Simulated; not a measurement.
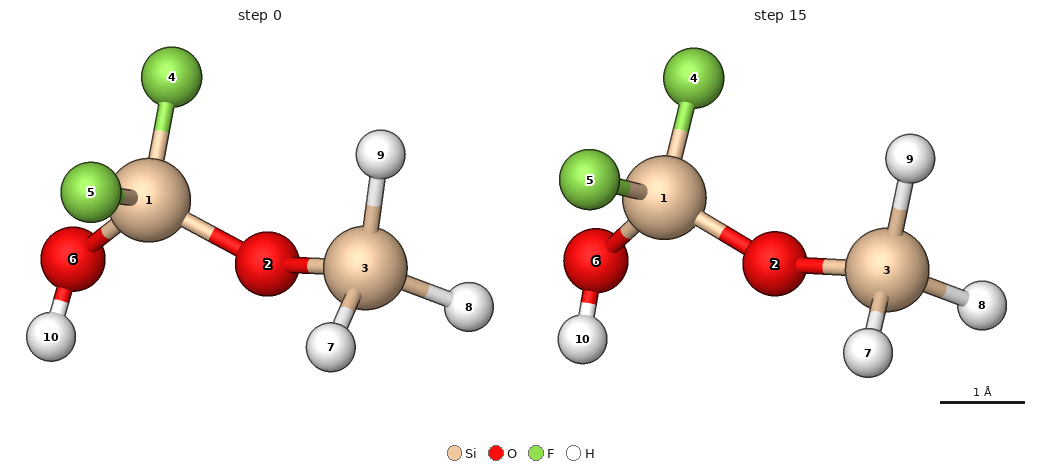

The structure of Si₂H₄O₂F₂ before (left) and after (right) a relaxation, at one scale.

The picture is a ball-and-stick view, seen at a tilt.

The calculation used an electronic-structure code, RKS PBE0-D4/def2-TZVP. Settings: force threshold 0.005 eV/Å; at most 200 steps.

What changed between the two?

Answer. The energy falls by 4.15 kJ/mol in 14 accepted moves (15 points after the start). The largest force component goes from 0.89 to 0.0035 eV/Å. The line search rejected the trial step at point 12 of the run, counted from 0. The forces were under the threshold at step 10 (counted from 0), but the run went on from there. The largest move after the best rigid fit is that of F5, 0.32 Å. By element the largest moves are F 0.32 Å, O 0.30 Å, H 0.22 Å, Si 0.07 Å. Among the contacts that change: Si1–O2 1.627 → 1.601 Å, O2–Si3 1.666 → 1.645 Å, O6–H10 0.971 → 0.957 Å, Si1–O6 1.597 → 1.610 Å. Among the angles between lasting bonds that change: Si1–O2–Si3 135.7° → 148.3°, F5–Si1–O6 113.7° → 111.3°, O2–Si1–F4 108.9° → 110.9°. Among other motions, groups turn about O2–Si3 by about 20°, Si1–O2 by about 20°. The run took about 30 s of wall time on a shared GPU.

Hardware used: one NVIDIA H100 GPU, with 4 threads of AMD EPYC 7R13. The host and GPU were shared, and the program was a development build.
